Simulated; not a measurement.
# Offsets and T(E) for GaN/AlN

Aim: the band alignment of GaN/AlN and what a thin layer of the second crystal passes. The lead is GaN zinc blende(111) and the layer set into it AlN zinc blende(111), on a common net of side 3.217 Å (+0.0 % and +3.4 % against typed lattice constants near PBE's). Layer spacings come from each crystal relaxed along the normal on that net, and the joins take bond lengths estimated from both crystals. The first steps treat the bulk crystals alone. A measured valence offset exists (0.60 eV, GaN higher) and is compared at the end.

Main program and level: unnamed code; PBE DFT, plane waves, PAW files, in the first sound run; inputs show where later runs differ.

### 1. Set-up

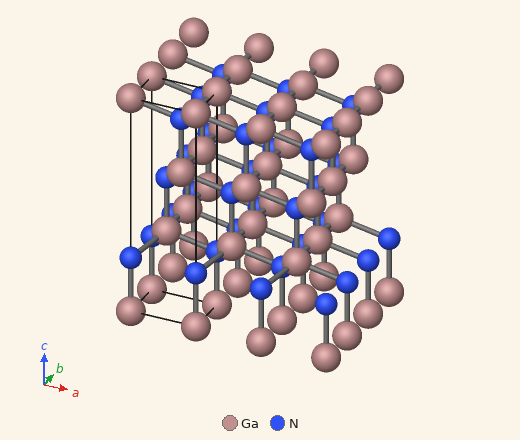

Start, viewed slightly off an axis; gallium pink, nitrogen blue. 3×3×1 cells are drawn. Bonds to atoms that aren't drawn are left out. Some periodic images of atoms are drawn too.

Coordinates:

```cif
data_structure
_symmetry_space_group_name_H-M 'P 1'
_symmetry_Int_Tables_number 1
_cell_length_a 3.2170
_cell_length_b 3.2170
_cell_length_c 7.8814
_cell_angle_alpha 90.000
_cell_angle_beta 90.000
_cell_angle_gamma 120.000
_cell_volume 70.64
loop_
_atom_site_label
_atom_site_type_symbol
_atom_site_fract_x
_atom_site_fract_y
_atom_site_fract_z
_atom_site_occupancy
Ga1 Ga 0.00000 0.00000 0.00000 1
N2 N 0.00000 0.00000 0.25000 1
Ga3 Ga 0.33333 0.66667 0.33333 1
N4 N 0.33333 0.66667 0.58333 1
Ga5 Ga 0.66667 0.33333 0.66667 1
N6 N 0.66667 0.33333 0.91667 1
```

### 2. Relaxing along the normal, strain -0.0001, crystal GaN zinc blende(111)

The crystal is held to the common net and relaxed along the normal.

File input.yaml:

```yaml
crystal:
  lattice:
    - [3.217, 0.0, 0.0]
    - [-1.6085, 2.786003724, 0.0]
    - [0.0, 0.0, 7.8814070448]
  atoms:
    - { symbol: Ga, position: [0.0, 0.0, 0.0] }
    - { symbol: "N", position: [0.0, 0.0, 0.25] }
    - { symbol: Ga, position: [0.3333333333, 0.6666666667, 0.3333333333] }
    - { symbol: "N", position: [0.3333333333, 0.6666666667, 0.5833333333] }
    - { symbol: Ga, position: [0.6666666667, 0.3333333333, 0.6666666667] }
    - { symbol: "N", position: [0.6666666667, 0.3333333333, 0.9166666667] }
kpoints:
  mp_grid: { grid: [8, 8, 4] }
scf:
  occupations: { method: fixed }
  max_iter: 120
hamiltonian:
  xc: pbe
output: {}
relax:
  f_tol: 0.01
  max_steps: 40
  cell: { fix: [a, b, angles] }
```

Started as:

```bash
> dft run input.yaml --threads 4 --pin off --max-ram 10240MiB --backend cpu --events-out ev --progress --plain --runs-dir out
```

Numbers of over 12 decimals in the logs are rounded to 6 here.

Log:

```text
Engine: dft, x86_64-unknown-linux-gnu
Pseudopotentials: kind: paw
Pseudopotential: Ga, paw, valence charge 13, recommended cutoff 420 eV (normal), Ga.paw
Pseudopotential: N, paw, valence charge 5, recommended cutoff 420 eV (normal), N.paw
Functional definition: PBE
  parameter kappa = 0.804
  parameter beta = 0.066725
  exchange = pbe_x(kappa = kappa, mu = beta*pi^2/3)
  correlation = pbe_c(beta = beta)
Crystal: 6 atoms, lattice volume = 70.638 Å³
Basis set: ecut = 420 eV, 1395 PW (Γ), exchange–correlation on 48×48×108 points (8 copies of the dense FFT grid, shifted against one another)
Bands: 33, of which v1, the nominal top of the filled ones, is band 27 counted from 1 (26 counted from 0)
Symmetry: 18 space group operations
Space group: R3m (ITA 160), of the structure as read, at distance tolerance 4.1e-5 Å
k-points: 35 of 256 (time reversal used)
Non-local potential: Ga, projectors of the file, l = 0: 2, l = 1: 2, l = 2: 3, l = 3: 1
Non-local potential: N, projectors of the file, l = 0: 2, l = 1: 2, l = 2: 1
PAW form: soft (Blöchl's): semilocal exchange-correlation on the pseudo side does not see the compensation charge
PAW one-centre angular grid: Ga, 590 points (default); XC on 64 Gauss nodes
PAW one-centre angular grid: N, 110 points (default); XC on 64 Gauss nodes
Initial density: superposition of atomic densities (neutral atoms: chi_scale 0, normalization atom), corrected by the library's trained network
Initial wavefunctions: pseudopotential atomic-orbital guess
Functional: x = pbe(κ = 0.804, μ = 0.219515), c = pbe(β = 0.066725)
SCF iter   1: F=—  HF=-12503.722164 eV  |F-HF|=—  |Δ(HF+E_count)|=         —  Δρ=6.66e-4  dr2=1.47e-4  ethr=1.77e-3  ⟨swp⟩=4.8  Hψ=3728  notcnv=0  defer=116
preconditioner: auto → Resta (q_TF=auto, 2.609 Å⁻¹)  ε∞=5.0  [insulator: Δε(μ)=1.531 eV  Ē_g=16.318 eV  n_scr=24 (ndim 8)  ℏωp=32.5 eV  f_vac=0.001  ε∞_Penn≈5.0]
SCF iter   2: F=—  HF=-12503.722842 eV  |F-HF|=—  |Δ(HF+E_count)|=   6.79e-4  Δρ=3.83e-4  dr2=4.19e-5  ethr=2.73e-7  ⟨swp⟩=2.9  Hψ=2644  notcnv=0  defer=135
SCF iter   3: F=—  HF=-12503.722986 eV  |F-HF|=—  |Δ(HF+E_count)|=   1.44e-4  Δρ=1.87e-4  dr2=1.16e-5  ethr=7.75e-8  ⟨swp⟩=2.0  Hψ=1832  notcnv=0  defer=20
automatic band count: iteration 3 solves 32 bands in place of 33: the levels show a gap, and the empty bands left out lie too high to hold charge; the band table lists the bands solved (type scf.n_extra_bands for more)
SCF iter   4: F=—  HF=-12503.723035 eV  |F-HF|=—  |Δ(HF+E_count)|=   4.88e-5  Δρ=4.48e-5  dr2=1.33e-6  ethr=2.14e-8  ⟨swp⟩=2.0  Hψ=2043  notcnv=0  defer=103
SCF iter   5: F=—  HF=-12503.723037 eV  |F-HF|=—  |Δ(HF+E_count)|=   1.62e-6  Δρ=1.64e-5  dr2=1.16e-7  ethr=2.46e-9  ⟨swp⟩=2.0  Hψ=1986  notcnv=0  defer=105
SCF iter   6: F=-12503.723037 eV  HF=-12503.723037 eV  |F-HF|=4.69e-9  |Δ(HF+E_count)|=   1.65e-7  Δρ=4.68e-6  dr2=1.50e-8  ethr=1.85e-10  ⟨swp⟩=4.0  Hψ=3757  notcnv=0
SCF 1 converged in 6 iterations: F = -12503.723037 eV  dr2 = 1.50e-8
  greatest PAW one-centre occupation: 0.995 electrons in one spin orbital (limit 2), on the Ga atom at site 4 (counted from 0), in its partial waves of l = 2
relax step   1: F+E_penalty+E_count = -12503.72303710 eV  Δ(F+E_penalty+E_count) = +0.000e0 eV  max|allowed force component| = 1.246e-3 eV/Å  Δτ_max = 0.0000 Å  P = -0.148 GPa  Ω = 70.638 Å³  fix = [a, b, alpha, beta, gamma]  reactions: a -0.125, b -0.125 GPa  (6 SCF iters, dr2 threshold 1.00e-7 eV, accepted)
Crystal: 6 atoms, lattice volume = 70.609 Å³
Initial density: handed on by an earlier stage of this run
Initial wavefunctions: those handed on with the density
iter 1 solved again at ethr=9.20e-9 eV; its pass at ethr=3.10e-3 eV (dr2=4.97e-6 eV) is discarded
SCF iter   1: F=—  HF=-12503.723127 eV  |F-HF|=—  |Δ(HF+E_count)|=         —  Δρ=9.43e-5  dr2=5.19e-6  ethr=9.20e-9  ⟨swp⟩=2.1  Hψ=4499  notcnv=0
automatic band count: iteration 1 solves 31 bands in place of 33: the levels show a gap, and the empty bands left out lie too high to hold charge; the band table lists the bands solved (type scf.n_extra_bands for more)
preconditioner: auto → Resta (q_TF=auto, 2.609 Å⁻¹)  ε∞=5.3  [insulator: Δε(μ)=1.537 eV  Ē_g=15.599 eV  n_scr=24 (ndim 8)  ℏωp=32.5 eV  f_vac=0.003  ε∞_Penn≈5.3]
SCF iter   2: F=—  HF=-12503.723147 eV  |F-HF|=—  |Δ(HF+E_count)|=   2.06e-5  Δρ=3.51e-5  dr2=4.56e-7  ethr=9.20e-9  ⟨swp⟩=2.0  Hψ=1401  notcnv=0
SCF iter   3: F=—  HF=-12503.723147 eV  |F-HF|=—  |Δ(HF+E_count)|=   4.55e-8  Δρ=1.54e-5  dr2=1.18e-7  ethr=1.74e-10  ⟨swp⟩=4.0  Hψ=3767  notcnv=0
SCF iter   4: F=-12503.723147 eV  HF=-12503.723147 eV  |F-HF|=5.78e-10  |Δ(HF+E_count)|=   8.08e-9  Δρ=2.73e-6  dr2=4.62e-9  ethr=1.74e-10  ⟨swp⟩=4.0  Hψ=3651  notcnv=0
SCF 2 converged in 4 iterations: F = -12503.723147 eV  dr2 = 4.62e-9
relax step   2: F+E_penalty+E_count = -12503.72314721 eV  Δ(F+E_penalty+E_count) = -1.101e-4 eV  max|allowed force component| = 2.046e-3 eV/Å  Δτ_max = 0.0002 Å  P = -0.076 GPa  Ω = 70.609 Å³  energy of the carried Pulay correction = +9.036e-5 eV  fix = [a, b, alpha, beta, gamma]  reactions: a -0.091, b -0.091 GPa  (4 SCF iters, dr2 threshold 9.37e-8 eV, accepted)
Initial wavefunctions: pseudopotential atomic-orbital guess (no wavefunctions were taken with the density)
iter 1 solved again at ethr=1.66e-8 eV; its pass at ethr=3.10e-3 eV (dr2=8.95e-6 eV) is discarded
SCF iter   1: F=—  HF=-12503.723063 eV  |F-HF|=—  |Δ(HF+E_count)|=         —  Δρ=3.73e-6  dr2=5.82e-9  ethr=1.66e-8  ⟨swp⟩=3.1  Hψ=6984  notcnv=0  defer=135
preconditioner: auto → Resta (q_TF=auto, 2.609 Å⁻¹)  ε∞=5.0  [insulator: Δε(μ)=1.536 eV  Ē_g=16.326 eV  n_scr=24 (ndim 8)  ℏωp=32.5 eV  f_vac=0.003  ε∞_Penn≈5.0]
SCF iter   2: F=—  HF=-12503.723087 eV  |F-HF|=—  |Δ(HF+E_count)|=   2.41e-5  Δρ=2.13e-6  dr2=2.21e-9  ethr=1.08e-11  ⟨swp⟩=2.7  Hψ=2115  notcnv=0  defer=55
SCF iter   3: F=—  HF=-12503.723087 eV  |F-HF|=—  |Δ(HF+E_count)|=   1.18e-9  Δρ=1.18e-6  dr2=7.98e-10  ethr=4.10e-12  ⟨swp⟩=2.3  Hψ=2061  notcnv=0  defer=55
SCF iter   4: F=-12503.723087 eV  HF=-12503.723087 eV  |F-HF|=1.64e-11  |Δ(HF+E_count)|=  9.06e-10  Δρ=2.78e-7  dr2=2.76e-11  ethr=1.00e-12  ⟨swp⟩=2.9  Hψ=4481  notcnv=0
SCF 3 converged in 4 iterations: F = -12503.723087 eV  dr2 = 2.76e-11
relax step   3: F+E_penalty+E_count = -12503.72308727 eV  Δ(F+E_penalty+E_count) = +5.995e-5 eV  max|allowed force component| = 2.029e-3 eV/Å  Δτ_max = 0.0000 Å  P = -0.078 GPa  Ω = 70.609 Å³  fix = [a, b, alpha, beta, gamma]  reactions: a -0.092, b -0.092 GPa  stress off target by 4.87e-2 GPa on what of the cell is left free  SCF on the basis re-selected at this cell (its energy is not comparable with the rows above)  (4 SCF iters)
basis re-selected at this cell: Δ(F+E_penalty+E_count) = +5.995e-5 eV, ΔP = -0.002 GPa vs the last step (what re-selecting the basis moved, of the pressure what is left beyond the Pulay correction that the steps carried, after the strain that the cell walked since its last selection, with what the two solves' SCF thresholds leave and, on support functions, any second-order correction that the steps lacked; it is no m [...]
SCF converged after 4 iterations
Free energy (F): -12503.723087 eV
Harris-Foulkes:  -12503.723087 eV  (|F-HF|=1.64e-11)
Internal energy: -12503.723087 eV  (E = F + TS)
E sigma→0 (E₀):  -12503.723087 eV
Fermi energy:    9.233075 eV
--- Per-component energies (eV) ---
  E_band       = -37.113130
  E_kinetic    = 737.952329
  E_local      = -5915.418322  (includes V_loc(G=0)·N_el)
  E_nonlocal   = 1422.688785
  E_hartree    = 2715.370455
  E_xc         = -385.197040
  E_vxc        = -400.807329  (∫ρ·V_xc dr)
  E_paw        = -6360.963702  (= ΣΔE_a)
  E_vpaw       = -1312.269544  (= ΣTr[D̂ρ^β])
  E_aug_tail   = 0.000095  (compensation charges beyond the density's cutoff)
  E_ewald      = -4718.155686
  E_smearing   = -0.000000  (= −TS)
  E_closure    = 0.000000  (closes the sum)
  Σ components = -12503.723087   (vs F -12503.723087, Δ=0.00e0)
--- Forces (eV/Å), atoms counted from 1 ---
  atom   1  Ga    -0.00000000    -0.00000000     0.00202834
  atom   2  N     -0.00000000     0.00000000    -0.00202869
  atom   3  Ga    -0.00000000    -0.00000000     0.00202834
  atom   4  N     -0.00000000     0.00000000    -0.00202869
  atom   5  Ga     0.00000000    -0.00000000     0.00202834
  atom   6  N     -0.00000000     0.00000000    -0.00202869
  max |Σ_I F_I| component: 1.04e-6 eV/Å
--- Stress (GPa, compression-positive) ---
       -0.092186      -0.000000       0.000000
       -0.000000      -0.092186       0.000000
        0.000000       0.000000      -0.048671
  P = ⅓ Tr σ = -0.0777 GPa (-0.777 kbar)
--- Relaxed structure (2 steps of the walk, 2 accepted, 1 SCFs on fresh bases) ---
  F+E_penalty+E_count = -12503.72308727 eV   max|allowed force component| = 2.029e-3 eV/Å   (the final SCF, on the basis selected at the relaxed cell)
  cell:  # Å, volume = 70.6088 Å³
    - [3.217000, 0, 0]
    - [-1.608500, 2.786004, 0]
    - [0, 0, 7.878188]
  atoms:
    - { symbol: Ga, position: [0, 0, -2.3200611480276222e-5] }
    - { symbol: N, position: [0, 0, 0.250023] }
    - { symbol: Ga, position: [0.333333, 0.666667, 0.333310] }
    - { symbol: N, position: [0.333333, 0.666667, 0.583357] }
    - { symbol: Ga, position: [0.666667, 0.333333, 0.666643] }
    - { symbol: N, position: [0.666667, 0.333333, 0.916690] }
```

Wall time 2.8 s (4 threads of Intel Xeon Platinum 8488C (Sapphire Rapids), shared host); peak memory 0.45 GiB.

Little changed from the start: no atom moved by 0.005 Å and no cell edge by 0.1 %.

This step gave:

```yaml
free_energy: -12503.7231 eV
fermi_energy: 9.233 eV
pressure: -0.07768 GPa
```

### 3. The bulk crystal and its band edges, strain -0.0001, crystal GaN zinc blende(111)

The band edges of this cell are searched, off the mesh as well.

File input.yaml:

```yaml
crystal:
  lattice:
    - [3.217, 0.0, 0.0]
    - [-1.6085, 2.786003724, 0.0]
    - [0.0, 0.0, 7.8781877514]
  atoms:
    - { symbol: Ga, position: [0.0, 0.0, -2.32006e-05] }
    - { symbol: "N", position: [0.0, 0.0, 0.2500232006] }
    - { symbol: Ga, position: [0.3333333333, 0.6666666667, 0.3333101327] }
    - { symbol: "N", position: [0.3333333333, 0.6666666667, 0.5833565339] }
    - { symbol: Ga, position: [0.6666666667, 0.3333333333, 0.6666434661] }
    - { symbol: "N", position: [0.6666666667, 0.3333333333, 0.9166898673] }
kpoints:
  mp_grid: { grid: [12, 12, 4] }
  band_path: { path: [VBM, CBM], npoints: 24 }
scf:
  occupations: { method: fixed }
  max_iter: 120
hamiltonian:
  xc: pbe
output:
  eigenvalues: true
checkpoint:
  write: GaN.run
  compress: false
  write_wavefunctions: false
```

Log:

```text
[...]
Crystal: 6 atoms, lattice volume = 70.609 Å³
Basis set: ecut = 420 eV, 1395 PW (Γ)
Bands: 33, of which v1, the nominal top of the filled ones, is band 27 counted from 1 (26 counted from 0)
Symmetry: 18 space group operations
[...]
k-points: 69 of 576 (time reversal used)
[...]
SCF iter   1: F=—  HF=-12503.723374 eV  |F-HF|=—  |Δ(HF+E_count)|=         —  Δρ=6.76e-4  dr2=1.59e-4  ethr=1.77e-3  ⟨swp⟩=4.9  Hψ=7329  notcnv=0  defer=213
[...]
SCF iter   6: F=-12503.724211 eV  HF=-12503.724211 eV  |F-HF|=6.34e-9  |Δ(HF+E_count)|=   1.77e-7  Δρ=4.80e-6  dr2=1.58e-8  ethr=1.85e-10  ⟨swp⟩=7.4  Hψ=6607  notcnv=0
SCF 1 converged in 6 iterations: F = -12503.724211 eV  dr2 = 1.58e-8
[...]
NSCF: frozen V_eff on 34 k-points
[...]
SCF converged after 6 iterations
Free energy (F): -12503.724211 eV
[...]
Internal energy: -12503.724211 eV  (E = F + TS)
E sigma→0 (E₀):  -12503.724211 eV
Fermi energy:    9.232817 eV
[...]
--- Band table (eV; the first three rows and the last of 69) ---
  k-point 0: bands = [... 23 lower, 8.5048, 9.2307, 9.2307, 9.2328, 10.7694, 13.5096, 13.5096, 17.7195, ... 2 higher]
  k-point 1: bands = [... 23 lower, 8.7278, 8.7278, 9.1581, 9.1581, 11.4544, 13.1169, 13.6495, 17.7717, ... 2 higher]
  k-point 2: bands = [... 23 lower, 8.9686, 8.9686, 8.9686, 8.9686, 12.3989, 12.3989, 13.6766, 17.8128, ... 2 higher]
  k-point 68: bands = [... 23 lower, 5.6266, 6.9466, 6.9466, 6.9466, 15.6935, 15.6935, 15.6935, 16.5105, ... 2 higher]
```

It took 4.7 s on 4 threads; peak memory 0.47 GiB.

Reading the cycles: dr2 is the Hartree energy of the density residual (eV), the measure of convergence; HF is the Harris–Foulkes estimate of the energy, which meets the free energy F at convergence.

Numbers from this step:

```
free energy         : -12503.7242 eV
gap on the k-mesh   : 1.537 eV
gap on path         : 1.537 eV, by band count; negative where bands overlap
edge places on path : 0, 0 1/A along the path
```

Levels at VBM (eV): -5.26, -5.26, -0.73, -0.73, -0.73, -0.73, 0.00, 0.00, 0.00, 1.54, 4.28, 4.28.

The searched edges give 1.54 eV, as on the mesh.

(Part 1 of 5 ends here.)

[Logs are printed without paths, hosts, clocks, repeated set-up lines and the standing remarks that a program may print on its own settings, such as how far it seeks lower states.]

[Hosts, paths, dates, database ids (printed as entryN), source tags and the programs' standing remarks are cut or masked in the printed files.]
